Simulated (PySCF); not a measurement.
**C3H9Si (SMILES C[Si+](C)C) (charge +1): density, localisation and related maps**

```xyz
13

C    -1.4565    1.0935    0.0130
Si   -0.0058   -0.0200    0.0570
C     1.6538    0.7046    0.3134
C    -0.2050   -1.8306   -0.0921
H    -1.2284    2.0179   -0.5438
H    -1.6777    1.4064    1.0524
H    -2.3564    0.6151   -0.3998
H     1.9697    1.1871   -0.6320
H     2.4105   -0.0459    0.5830
H     1.6249    1.5041    1.0723
H     0.6848   -2.3067   -0.5326
H    -1.1100   -2.1132   -0.6501
H    -0.3097   -2.2367    0.9342
```

Geometry: PBE0-D3(BJ)/def2-SVP.

All numbers below come from DFT single point, gas phase, functional PBE0 (PySCF 2.14.0, density-fitted response routines).

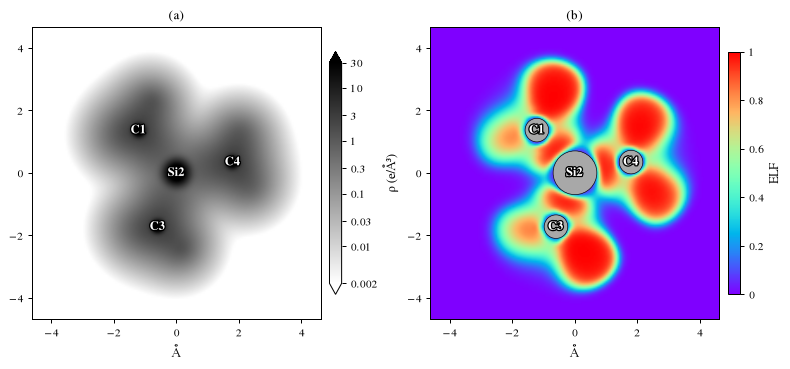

Figure 1. (a) total electron density; (b) electron localisation function on the plane of atoms C1, Si2 and C3. Grey discs cover the atomic cores in the ELF map.

**Interpret the plot.**

Atoms in the plane: C and Si. C–Si (1.83 Å): ρ is about 1 e/Å³ halfway; the ELF peaks at about 0.95 between the atoms (localised, covalent bonding).

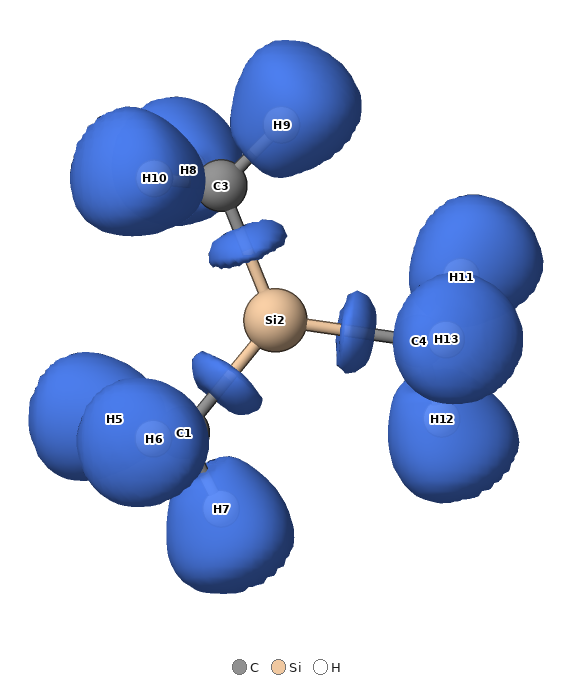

Figure 2. Isosurface of the ELF at 0.85 (blue), seen across its widest extent. Only the valence region is drawn (cores and ρ < 0.01 e/Å³ removed).

**Describe the localisation domains.**

At this value the surface marks out three regions between bonded C–Si atoms (shared pairs) and nine regions around hydrogen nuclei. Along the contacts the grid gives the following. C–H (1.10 Å): the ELF climbs to about 1 towards the hydrogen, as it does in any bond to H; an ordinary covalent bond to hydrogen.

Run time: the PySCF run behind this (13 atoms in its input) took 9.6 s of wall time on one thread of Arm Neoverse V1, with a peak memory of 0.61 GiB. The host was shared with other jobs.
